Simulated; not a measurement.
# CH4ClSi (SMILES C[SiH]Cl) (doublet): what the fields show

The calculation's input:

```
crystal:
  periodic: [false, false, false]
  atoms:
    - {symbol: C, position_ang: [-0.636827, 0.463291, -0.329036]}
    - {symbol: Si, position_ang: [1.003834, -0.393299, -0.087580]}
    - {symbol: Cl, position_ang: [0.685172, -2.302944, 0.627611]}
    - {symbol: H, position_ang: [-0.475273, 1.484489, -0.682755]}
    - {symbol: H, position_ang: [-1.182032, 0.503009, 0.618430]}
    - {symbol: H, position_ang: [-1.249234, -0.066613, -1.060325]}
    - {symbol: H, position_ang: [1.854351, 0.312068, 0.913655]}
basis:
  gaussian: {orbitals: def2-TZVPP}
magnetization: {spin_polarized: true, initial_magnetization: 1}
hamiltonian: {xc: pbe0, dispersion: d4}
output: {orbitals: {seedname: orbitals}}
```

Run with:

```sh
dft run in.yaml --threads 2 --pin off --events-out ev --progress --plain --max-ram 22528MiB --backend cpu
```

Geometry: PBE0-D4/def2-TZVP.

Method: UKS PBE0-D4/def2-TZVPP.

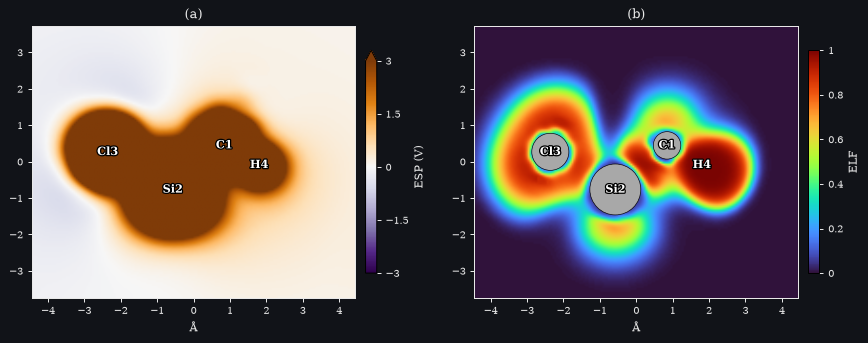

Figure 1. (a) electrostatic potential; (b) ELF on the plane of atoms Si2, C1 and H4. Grey discs cover the atomic cores in the ELF map.

Interpret the plot.

- Atoms in the plane: C, Si, Cl and H.
- C–Si (1.87 Å): the ELF peaks at about 0.95 between the atoms, as expected for a covalent bond.
- Si–Cl (2.06 Å): the ELF peaks at about 0.85 between the atoms (a polar covalent bond).
- C–H (1.09 Å): the ELF climbs to about 1 towards the hydrogen, as it does in any bond to H: a covalent bond by its length.
- The ELF also peaks beside Cl3, away from the bonds: non-bonding electrons, paired or unpaired.
- In this plane, outside the dense part of the molecule, the potential is most negative (−0.5 V) near Cl3.

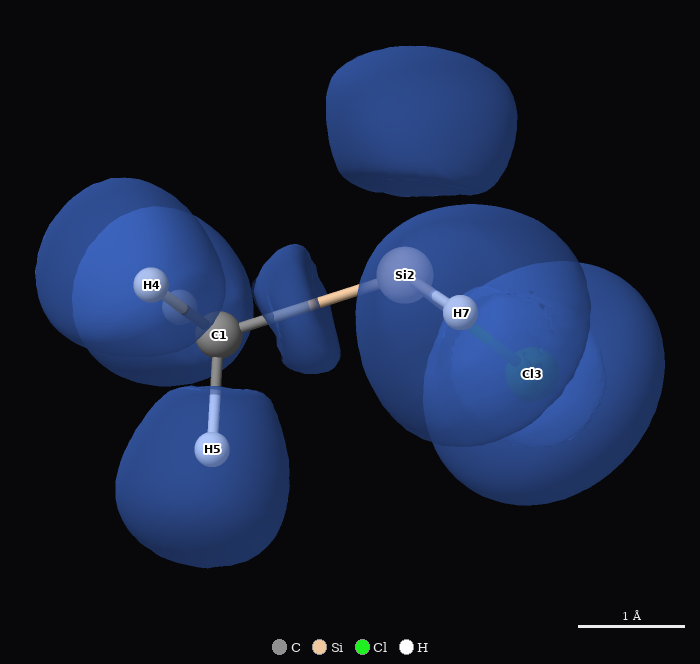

Figure 2. Isosurface of the electron localisation function at 0.8 (blue), seen from one side. Core shells and regions of very low density are left out.

What do the ELF domains correspond to?

At this value the surface marks out one region between bonded C–Si atoms (shared pairs), four regions around hydrogen nuclei, one region on Cl in which the atom's valence shell and bonds are merged and one lobe on Si, pointing away from the bonds (non-bonding electrons).

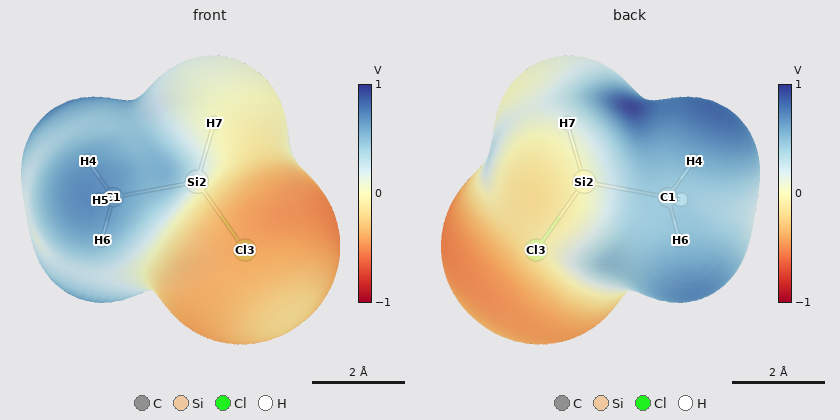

Figure 3. The molecular electrostatic potential painted on the density surface at 0.001 e/bohr³, seen from the front and from behind; red is negative and blue positive.

Describe the electrostatic potential map.

The most negative region (about −0.5 V) lies over Cl3, the most positive (about +0.9 V) over Si2.

A run of the PBE0-D4/def2-TZVPP single point behind this (7 atoms in its input) took 4 s of wall time on 2 threads of AMD EPYC 7R13. The host was shared, so the time is rough. The program was a development build.
